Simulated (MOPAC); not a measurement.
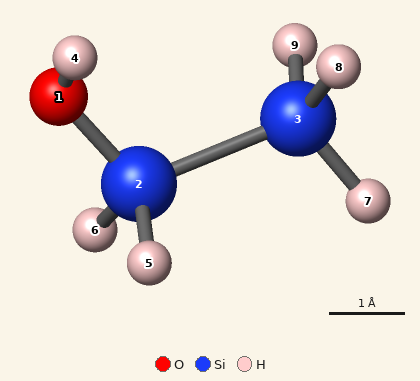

**Figure 1.** The structure (ball-and-stick view, seen at a tilt; atoms are numbered from 1 in the order of the input).

Si2H6O: polarizability calculation

Si2H6O, computed with PM6-D3H4, closed shell, dispersion D3H4 (MOPAC 23.2.5).

The geometry comes from this level: PBE0-D4/def2-TZVP.

Input file (calc.mop):
```
SINGLET 1SCF STATIC PM6-D3H4 THREADS=1 AUX(PRECISION=6)
H6OSi2, PM6-D3H4
O[SiH2][SiH3]
O
Si 1 r2
Si 2 r3 1 a3
H 1 r4 2 a4 3 d4
H 2 r5 1 a5 4 d5
H 2 r6 5 a6 1 d6
H 3 r7 2 a7 6 d7
H 3 r8 7 a8 2 d8
H 3 r9 7 a9 8 d9

r2 1.653947
r3 2.347474
a3 112.417060
r4 0.958001
a4 117.593560
d4 -58.788750
r5 1.492659
a5 111.287790
d5 63.102020
r6 1.483975
a6 108.504750
d6 -115.603060
r7 1.489006
a7 109.999530
d7 -64.613650
r8 1.490547
a8 108.259410
d8 120.330940
r9 1.487863
a9 108.813350
d9 117.363340
```

Machine: 1 thread of Intel Xeon (Granite Rapids), 96 GiB of memory available, shared host.

Command:
```bash
mopac calc.mop
```

Log:
```
MOPAC v23.2.5
PM6-D3H4 CALCULATION RESULTS

 *  PM6-D3H4   - CORRECT DISPERSION AND HYDROGEN BOND TERMS USING THE D3H4 METHOD
 *  SINGLET    - SPIN STATE DEFINED AS A SINGLET
 *  STATIC     - CALCULATE STATIC FIELD POLARIZABILITIES
 *  1SCF       - DO 1 SCF AND THEN STOP
 *  THREADS=1  - MULTI-THREADING NOT USED
 *  AUX        - OUTPUT AUXILIARY INFORMATION
SINGLET 1SCF STATIC PM6-D3H4 THREADS=1 AUX(PRECISION=6) SYMMETRY
 H6OSi2, PM6-D3H4
 O[SiH2][SiH3]
  ATOM    CHEMICAL      BOND LENGTH      BOND ANGLE     TWIST ANGLE
 NUMBER    SYMBOL       (ANGSTROMS)      (DEGREES)       (DEGREES)
   (I)                     NA:I           NB:NA:I       NC:NB:NA:I       NA    NB    NC
     1       O          0.00000000       0.0000000       0.0000000        0     0     0
     2      Si          1.65394700  *    0.0000000       0.0000000        1     0     0
     3      Si          2.34747400  *  112.4170600  *    0.0000000        2     1     0
     4       H          0.95800100  *  117.5935600  *  -58.7887500  *     1     2     3
     5       H          1.49265900  *  111.2877900  *   63.1020200  *     2     1     4
     6       H          1.48397500  *  108.5047500  * -115.6030600  *     2     5     1
     7       H          1.48900600  *  109.9995300  *  -64.6136500  *     3     2     6
     8       H          1.49054700  *  108.2594100  *  120.3309400  *     3     7     2
     9       H          1.48786300  *  108.8133500  *  117.3633400  *     3     7     8

          CARTESIAN COORDINATES

    NO.       ATOM           X           Y           Z

     1         O          0.0000      0.0000      0.0000
     2        Si          1.6539      0.0000      0.0000
     3        Si          2.5491      2.1701      0.0000
     4         H         -0.4437      0.4400      0.7261
     5         H          2.1959     -0.7348      1.1809
     6         H          2.0496     -0.7290     -1.2305
     7         H          4.0358      2.1077      0.0544
     8         H          2.0692      2.9219      1.1942
     9         H          2.1448      2.9245     -1.2170

           Empirical Formula: H6 O Si2  =     9 atoms

      MOLECULAR POINT GROUP   :   C1

 SINGLET STATE CALCULATION

      RHF CALCULATION, NO. OF DOUBLY OCCUPIED LEVELS = 10

 -------------------------------------------------------------------------------
 SINGLET 1SCF STATIC PM6-D3H4 THREADS=1 AUX(PRECISION=6) SYMMETRY
 H6OSi2, PM6-D3H4
 O[SiH2][SiH3]

     1SCF WAS SPECIFIED, SO BFGS WAS NOT USED
     SCF FIELD WAS ACHIEVED

                              PM6-D3H4 CALCULATION

          FINAL HEAT OF FORMATION =        -51.97411 KCAL/MOL =    -217.45968 KJ/MOL

          COSMO AREA              =        124.66 SQUARE ANGSTROMS
          COSMO VOLUME            =        117.79 CUBIC ANGSTROMS

          IONIZATION POTENTIAL    =          8.795653 EV
          HOMO LUMO ENERGIES (EV) =         -8.796 -0.642
          NO. OF FILLED LEVELS    =         10
          MOLECULAR WEIGHT        =         78.2178         POINT GROUP:  C1

          MOLECULAR DIMENSIONS (Angstroms)

            Atom       Atom       Distance
            H     7    H     4     4.82692
            H     8    H     6     4.28033
            H     9    H     5     3.83646

          SCF CALCULATIONS        =          1

          WALL-CLOCK TIME         =      0.008 SECONDS
          COMPUTATION TIME        =      0.008 SECONDS

  ATOM    CHEMICAL      BOND LENGTH      BOND ANGLE     TWIST ANGLE
 NUMBER    SYMBOL       (ANGSTROMS)      (DEGREES)       (DEGREES)
   (I)                     NA:I           NB:NA:I       NC:NB:NA:I       NA    NB    NC
     1       O          0.00000000       0.0000000       0.0000000        0     0     0
     2      Si          1.65394700  *    0.0000000       0.0000000        1     0     0
     3      Si          2.34747400  *  112.4170600  *    0.0000000        2     1     0
     4       H          0.95800100  *  117.5935600  *  -58.7887500  *     1     2     3
     5       H          1.49265900  *  111.2877900  *   63.1020200  *     2     1     4
     6       H          1.48397500  *  108.5047500  * -115.6030600  *     2     5     1
     7       H          1.48900600  *  109.9995300  *  -64.6136500  *     3     2     6
     8       H          1.49054700  *  108.2594100  *  120.3309400  *     3     7     2
     9       H          1.48786300  *  108.8133500  *  117.3633400  *     3     7     8

                             CARTESIAN COORDINATES

   1    O        0.000000000     0.000000000     0.000000000
   2   Si        1.653947000     0.000000000     0.000000000
   3   Si        2.549145989     2.170081324     0.000000000
   4    H       -0.443742637     0.439965026     0.726146793
   5    H        2.195860842    -0.734768583     1.180879082
   6    H        2.049580610    -0.729028541    -1.230517466
   7    H        4.035847081     2.107677180     0.054446796
   8    H        2.069225538     2.921892733     1.194230432
   9    H        2.144822770     2.924468169    -1.217028976

           Empirical Formula: H6 O Si2  =     9 atoms

      MOLECULAR POINT GROUP   :   C1

                  EIGENVALUES
 -30.25389 -20.17952 -19.13217 -16.26866 -13.81930 -13.54982 -11.97032 -11.80406
 -11.05878  -8.79565  -0.64165  -0.05862   0.17123   0.70689   0.98539   1.21406
   1.46019   1.63519   1.77112   2.09186   2.28944   3.20320   3.63600   4.37139
   4.44562   4.55809   4.69561   5.27920

              NET ATOMIC CHARGES AND DIPOLE CONTRIBUTIONS

  ATOM NO.   TYPE          CHARGE      No. of ELECS.   s-Pop       p-Pop       d-Pop
    1          O          -0.593339        6.5933     1.66690     4.92644
    2         Si           0.293999        3.7060     1.18494     1.69919     0.82187
    3         Si           0.037551        3.9624     1.26748     2.26858     0.42639
    4          H           0.356919        0.6431     0.64308
    5          H          -0.020866        1.0209     1.02087
    6          H          -0.006928        1.0069     1.00693
    7          H          -0.017356        1.0174     1.01736
    8          H          -0.028585        1.0286     1.02858
    9          H          -0.021395        1.0214     1.02139
 DIPOLE           X         Y         Z       TOTAL
 POINT-CHG.     0.905     0.366     1.124     1.489
 HYBRID        -1.026     0.350     0.236     1.109
 SUM           -0.121     0.716     1.360     1.542

          ATOMIC ORBITAL ELECTRON POPULATIONS

     Atom    s        px        py        pz      x^2-y^2     xz        z^2       yz        xy
    1  O   1.66690   1.59813   1.73477   1.59354
    2 Si   1.18494   0.30589   0.68613   0.70718   0.16145   0.17578   0.13426   0.14599   0.20439
    3 Si   1.26748   0.75004   0.77928   0.73926   0.11281   0.04296   0.10482   0.11675   0.04905
    4  H   0.64308
    5  H   1.02087
    6  H   1.00693
    7  H   1.01736
    8  H   1.02858
    9  H   1.02139

    THE F-F METHOD IS PERFORMED USING BOTH AN ENERGY
    AND DIPOLE MOMENT EXPANSION.  THESE RESULTS ARE
    LISTED BELOW AS "H.o.F." AND "Dipole", RESPECTIVELY.

          MOLECULAR WEIGHT =   78.22

          ROTATIONAL CONSTANTS IN CM(-1)

          A =    0.51949168   B =    0.10960055   C =    0.09711953

           PRINCIPAL MOMENTS OF INERTIA IN UNITS OF 10**(-40)*GRAM-CM**2

          A =       53.8849   B =      255.4070   C =      288.2299

 ROTATION MATRIX FOR ORIENTATION OF MOLECULE:

         0.649599   -0.759272    0.039080
         0.760240    0.649214   -0.023585
        -0.007463    0.045031    0.998958

          CARTESIAN COORDINATES

    NO.       ATOM         X         Y         Z

     1         O       -1.7415    0.6995   -0.0537
     2        Si       -0.6671   -0.5563    0.0110
     3        Si        1.5642    0.1729   -0.0052
     4         H       -1.7007    1.3548    0.6440
     5         H       -0.8824   -1.3916    1.2291
     6         H       -0.9551   -1.3854   -1.1856
     7         H        2.4822   -0.9940    0.1087
     8         H        1.8151    1.0791    1.1513
     9         H        1.8842    0.9148   -1.2546

 ENERGY OF "REORIENTED" SYSTEM WITHOUT FIELD:      -51.97411 Kcal/mol

 APPLIED ELECTRIC FIELD MAGNITUDE:         0.10284 VOLTS PER ANGSTROM
    Step  1 of 36 done (+X)
    Step  2 of 36 done (-X)
    Step  3 of 36 done (+2X)
    Step  4 of 36 done (-2X)
    Step  5 of 36 done (+Y)
    Step  6 of 36 done (-Y)
    Step  7 of 36 done (+2Y)
    Step  8 of 36 done (-2Y)
    Step  9 of 36 done (+Y+X)

                     H.o.F.         Dipole

     X             -0.267144      -0.267105
     Y             -0.108991      -0.109020
     X             -0.532101      -0.532109

 MAGNITUDE:         0.605290       0.605286  (A.U.)
                    1.538494       1.538482  (DEBYE)

 Polarizability Tensor from Heat of Formation:

                     1          2          3
 ------------------------------------------
          1  98.928113
          2   2.746173  74.999039
          3   0.428099   0.669353  69.936971

    ROOT NO.    1           2           3

            69.84978    74.76656    99.24779

         1  -0.00255    -0.11424    -0.99345
         2  -0.12757     0.98537    -0.11298
         3   0.99183     0.12644    -0.01709

 Polarizability Tensor from Dipole Moment:

                     1          2          3
 ------------------------------------------
          1  98.895035
          2   2.772097  75.006596
          3   0.418662   0.657608  69.934205

    ROOT NO.    1           2           3

            69.85018    74.76492    99.22073

         1  -0.00235    -0.11537    -0.99332
         2  -0.12527     0.98553    -0.11417
         3   0.99212     0.12416    -0.01676

 Average Polarizability from:     H.o.F         Dipole
                               81.288041      81.278612  A.U.
                               12.045262      12.043865  ANG.**3
                            2.408987D-23   2.408708D-23  ESU

 *                    *
 * JOB ENDED NORMALLY *
 *                    *

 TOTAL JOB TIME:             0.09 SECONDS

 == MOPAC DONE ==
```

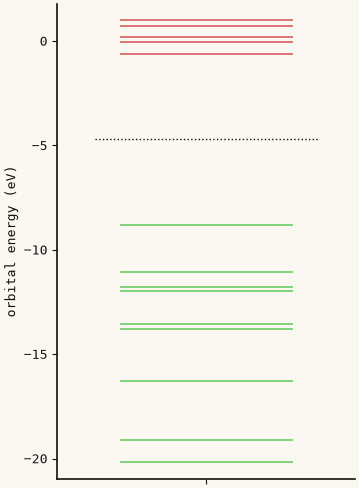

**Figure 2.** Orbital energies near the frontier; the dotted line parts filled from empty levels, and levels within 0.02 eV of each other stand side by side. Highest filled −8.80 eV, lowest empty −0.64 eV, 8.16 eV apart.

Results in brief:

- outcome: converged
- heat of formation: −51.97 kcal/mol
- basis functions: 28
- HOMO: −8.80 eV
- LUMO: −0.64 eV
- dipole moment: 1.54 D
- peak memory: 0.12 GiB

MOPAC's energies along a path are heats of formation.
